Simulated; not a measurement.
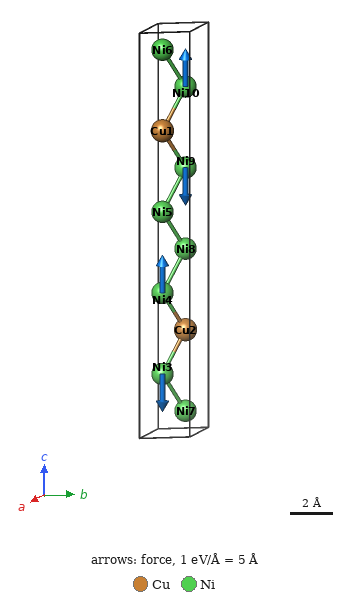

Starting geometry of a crystal of CuNi4 (a generated structure, set up in P6_3/mmc) (coarse preliminary run) with the computed forces as blue arrows. A ball-and-stick model of the cell of the calculation, seen slightly off an axis.

Level of theory: DFT PBE, scalar-relativistic, plane waves, PAW. Set-up: plane-wave cutoff 420 eV; k-point mesh 6 × 6 × 1; occupations gaussian; smearing width 0.1 eV; collinear spin; cell and atoms relaxed; force threshold 0.04 eV/Å; at most 70 steps.

Q: What follows when this structure is relaxed?

A: It isn't relaxed: the largest force vector, on Ni atoms, is 0.38 eV/Å. The atoms end up moving mostly along the starting forces (cosine between the two patterns 0.98). The energy falls by 18.6 meV per atom in 3 accepted moves (4 points after the start). Largest force component: 0.38 eV/Å at the start, 0.0068 eV/Å at the end. Pressure: 9.32 GPa at the start and −0.07 GPa at the end. At 1 point the geometry stayed and the basis and grid were re-selected for the new cell (energy shift of 0.2 meV per atom at most each time). The largest moves relative to the cell, 0.046 Å, are those of Ni3, Ni4, Ni9 and Ni10. Ni10 goes along +c. Cu stays in place. The drawn cell changes as follows: a = b 2.471 → 2.494 Å (+0.9 %), c 20.036 → 20.592 Å (+2.8 %); the volume changes by +4.7 %. Among the contacts that change: Cu1–Ni10 2.460 → 2.550 Å, Ni3–Ni7 2.460 → 2.486 Å, Ni10–Ni10 2.471 → 2.494 Å, Cu1–Cu1 2.471 → 2.494 Å. The space group stays P6_3/mmc (No. 194). The run took 99 s on 1 thread of Arm Neoverse V1, on a shared host, peak memory 0.54 GiB.

Limits of the set-up: the k-point mesh may be coarse for a cell with partly filled bands.
